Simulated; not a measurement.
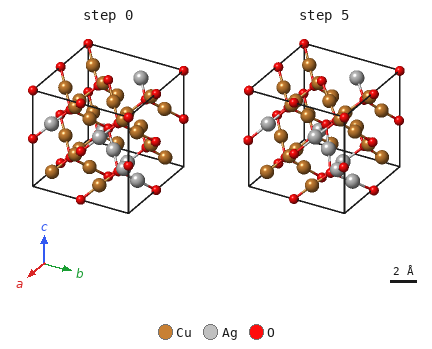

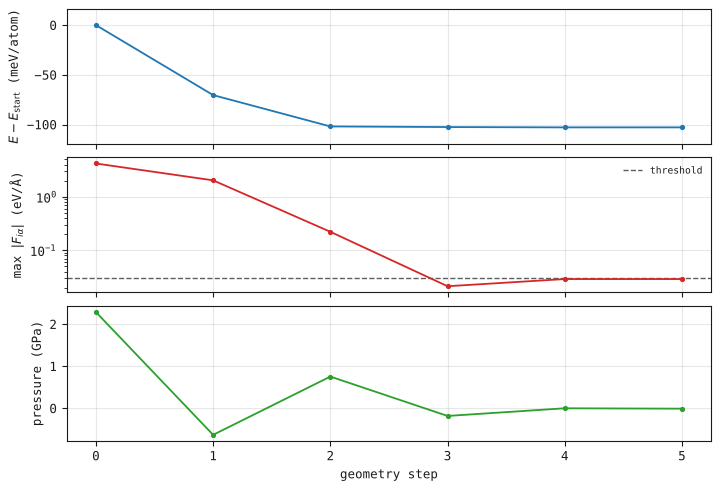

First and last geometry of a relaxation of crystalline Cu₂₄Ag₈O₁₆ (a generated structure, set up in P1), with the history of the run. Style: ball-and-stick. Shown: the cell of the calculation (origin shifted), from a free direction.

The calculation used DFT, PBEsol, PAW, plane waves. Set-up: plane-wave cutoff 420 eV; k-point mesh 1 × 1 × 1; mesh shifted by (0.25, 0.25, 0.25); no spin polarisation; cell relaxed at fixed shape; force threshold 0.03 eV/Å; at most 80 steps.

Question: What do the curves and the structures tell?

Answer: It converged. After 5 geometry steps the energy has fallen by 103 meV per atom. Largest force component: 4.2 eV/Å at the start, 0.029 eV/Å at the end. The pressure goes from 2.29 to −0.01 GPa. The largest move relative to the cell is that of an O atom, 0.37 Å along [−1 1 3]. By element the largest moves are O 0.37 Å, Cu 0.29 Å, Ag 0.22 Å. Cell: a = b = c 8.687 → 8.691 Å (0.0 %). Volume +0.1 %. Near-neighbour distances that change, for instance: Ag–O 1.831 → 2.137 Å, Ag–O 1.867 → 2.136 Å, Ag–O 1.881 → 2.098 Å, Ag–O 1.844 → 2.047 Å. Among the angles between lasting bonds that change: Ag–O–Ag 109.7° → 96.8°, Cu–O–Ag 110.7° → 101.3°, Cu–O–Ag 107.6° → 99.0°. The space group stays P1 (No. 1).

Cost: the run behind this (48 atoms in its input) needed 7.8 s on one NVIDIA GB300 GPU, with 8 threads of Arm Neoverse V2. Launch command: `dft run in.yaml --threads 8 --pin off --max-ram 118750MiB --runs-dir r --events-out ev --progress --plain --backend cuda --devices 0,`. The host was shared, and the program was a development build.
